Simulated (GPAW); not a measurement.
# Full monolayers on Hf(0001): dipole and work function

One adsorbate to each surface atom of Hf(0001). How do the overlayers move the work function, and does the slab's dipole account for it?

Set-up. GPAW 26.7.0, plane waves with PAW setups, PBE; 4 layers of Hf at the tabulated lattice constant, the lower ones held, adsorbate and upper ones relaxed in a 1×1 cell of 8.868 Å², a dipole layer in the vacuum. The dipole counts positive along the outward normal of the covered face; e/ε0 = 180.95 V Å.

What came out, but for one run:

```tsv
adsorbate	height (Å)	dipole (e Å)	bare face (eV)	covered face (eV)
S	1.64	−0.0720	4.38	5.84
B	1.52	−0.0606	4.35	5.58
Si	2.21	−0.0379	4.37	5.13
O	0.93	−0.0042	4.41	4.48
OH	1.92	0.1381	4.35	?
```

**Question.** What is the work function of the face covered with OH?

A: A layer of dipoles p on area A makes a potential step of −e p/(ε0 A), so the covered face lies below the bare one by 180.95 × 0.1381 / 8.868 = 2.82 eV, which gives 4.35 − 2.82 = 1.53 eV; the run gives 1.52 eV. Over the whole set the covered face runs from 5.84 eV (S) to 1.52 eV (OH), while the bare lower face stays between 4.35 and 4.41 eV. The agreement is built in: with a dipole layer the step equals the dipole term up to numerical noise, so it checks the arithmetic, not the physics.

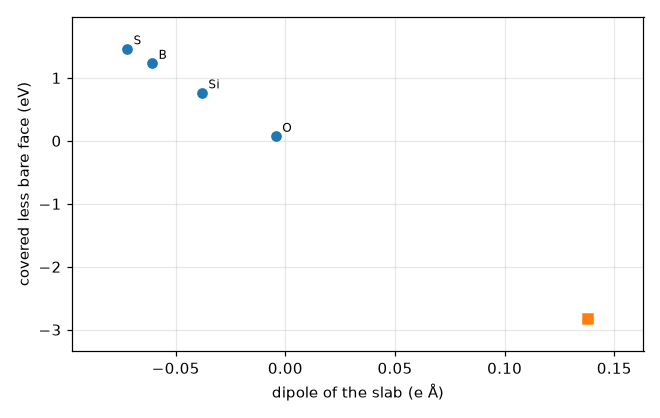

Step between the faces against the dipole; the square is the withheld run.

Caveats: One starting site was tried for each adsorbate, and a full monolayer is often more than a real surface holds. 4 layers are thin, so the bare face feels the overlayer. No run was spin-polarised, so magnetic states weren't tested.

Measured cost of this study's runs, whether or not they are used above (GPAW, PBE, k-mesh 11×11), on shared hosts:

| run | formula | atoms | cutoff | hardware | wall time |
| --- | --- | --- | --- | --- | --- |
| relaxation | Hf4O | 5 | 500 eV | 1 thread of Arm Neoverse V2 | 27 min |
| whole script | Hf4O | 5 | 500 eV | 1 thread of Arm Neoverse V2 | 2 min |
| relaxation | Hf4S | 5 | 400 eV | 1 thread of Arm Neoverse V1 | 28 min |
| whole script | Hf4S | 5 | 400 eV | 1 thread of Arm Neoverse V1 | 5.3 min |
| relaxation | Hf4HO | 6 | 500 eV | 1 thread of Arm Neoverse V1 | 75 min |
| whole script | Hf4HO | 6 | 500 eV | 1 thread of Arm Neoverse V1 | 10 min |
| relaxation | Hf4B | 5 | 500 eV | 1 thread of Arm Neoverse V1 | 28 min |
| whole script | Hf4B | 5 | 500 eV | 1 thread of Arm Neoverse V1 | 3.6 min |
| relaxation | Hf4Si | 5 | 400 eV | 1 thread of Arm Neoverse V1 | 2.3 h |
| whole script | Hf4Si | 5 | 400 eV | 1 thread of Arm Neoverse V1 | 4.2 min |

[Logs are printed without paths, hosts, clocks, repeated set-up lines and the standing remarks that a program may print on its own settings, such as how far it seeks lower states.]
